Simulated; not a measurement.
# Electron bands of blue phosphorene bilayer

Blue phosphorene bilayer, with a = 3.250 Å in the plane. The bands below were taken from a PBE calculation by the program (a plane-wave cutoff of 420 eV and 18 × 18 × 1 k-points). Zero is the top of the valence band.

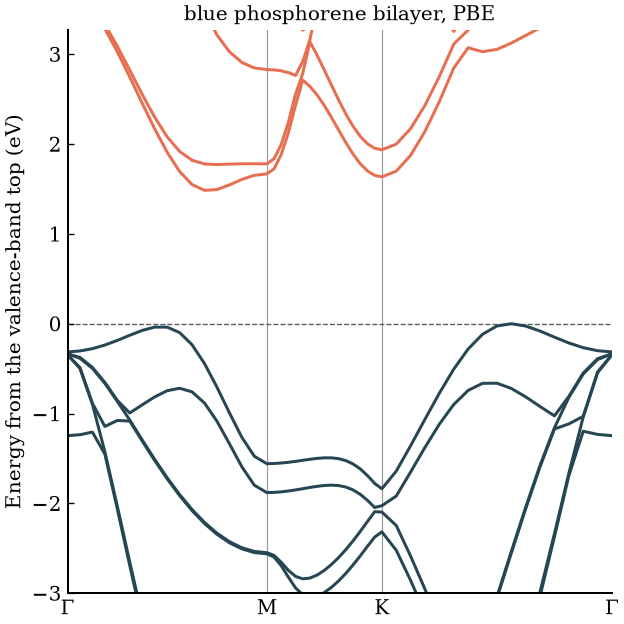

## Questions

1. Where on the path does the valence band peak?
2. Where does the lowest empty state lie?
3. Is the gap on this path direct, and how large is it?

## Answers

1. Between Γ and K (about 44 % of the way from Γ).
2. Between M and Γ (about 31 % of the way from M).
3. Indirect, 1.48 eV; the smallest vertical gap is 1.78 eV.

PBE as a rule gives too small a gap, so the measured one is probably larger.

Measured cost: 24 s on 2 threads of Intel Xeon at 2.50GHz (Skylake/Cascade Lake), shared host (SCF, bands and DOS, PBE-D3(BJ), P, 4 atoms, k-mesh 18×18×1, cutoff 420 eV).
